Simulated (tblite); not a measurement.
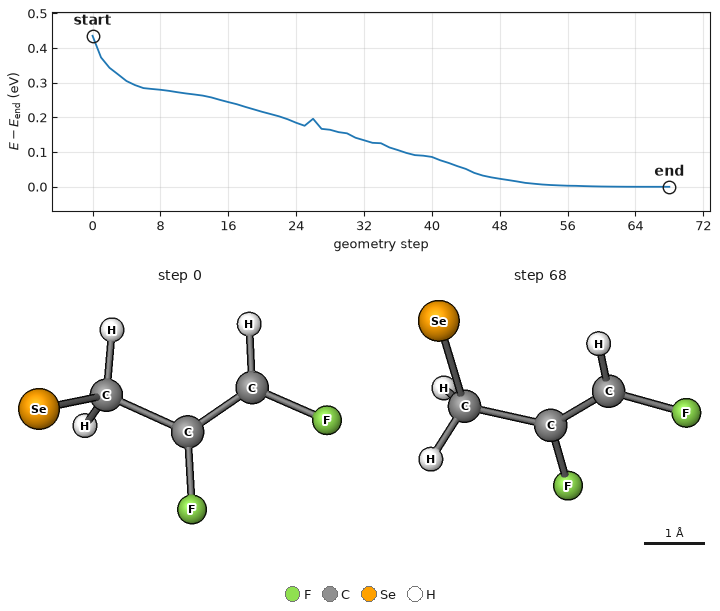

First and last geometry of a relaxation of C$_{3}$H$_{3}$F$_{2}$Se (charge −1), with the history of the run. Style: ball-and-stick. Shown at a tilt.

All numbers below come from GFN2-xTB geometry optimisation, gas phase (tblite 0.8.0). 

Q: Read the history and describe the run.

A: It converged. Over 68 geometry steps the energy falls by 0.436 eV. The Se atom moves most after the best rigid fit: 1.65 Å. Largest moves by element: Se 1.65 Å, F 1.57 Å, H 1.38 Å, C 0.41 Å. Some distances before and after: C–F 1.329 → 1.370 Å, C–C 1.518 → 1.479 Å, C–F 1.391 → 1.355 Å, C–H 1.115 → 1.094 Å. Bond angles that change, for instance: C–C–C 120.2° → 127.1°, Se–C–H 114.2° → 107.9°, F–C–C 118.9° → 112.9°. Among other motions, groups turn about C–C by about 120°.
